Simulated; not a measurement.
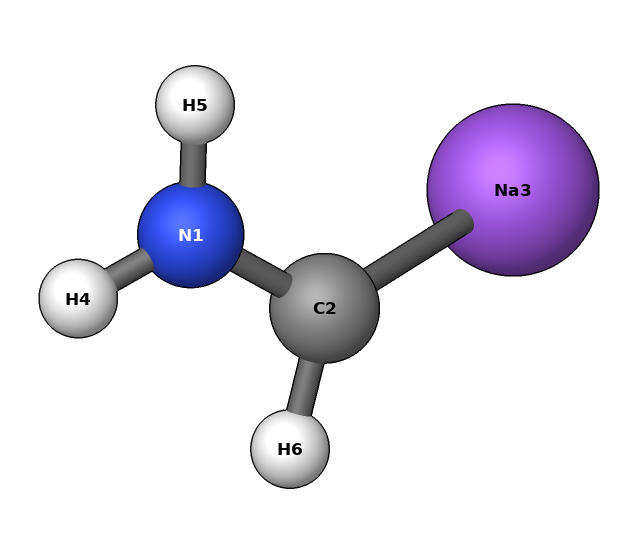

The questions are on Mulliken charges. State: neutral, doublet. The computed structure is the end point of a PBE0-D4/def2-TZVP optimisation. No frequency run is at hand to confirm it as a minimum. Properties computed with UKS PBE0-D4/def2-TZVP.

Q: Which atom carries the highest charge (most positive or least negative)?

A: H5 (0.25 e).

Q: And the lowest?

A: C2 (−0.45 e).

Give the Mulliken charges atom by atom.

| atom | value (e) |
| --- | --- |
| N1 | −0.35 |
| C2 | −0.45 |
| Na3 | 0.21 |
| H4 | 0.23 |
| H5 | 0.25 |
| H6 | 0.10 |

Mulliken values depend strongly on the basis set and can even reverse the polarity of a bond.

Cost: the PBE0-D4/def2-TZVP relaxation behind this (6 atoms in its input) took 24 s of wall time on 2 threads of Arm Neoverse V2. The host was shared, and the program was a development build.
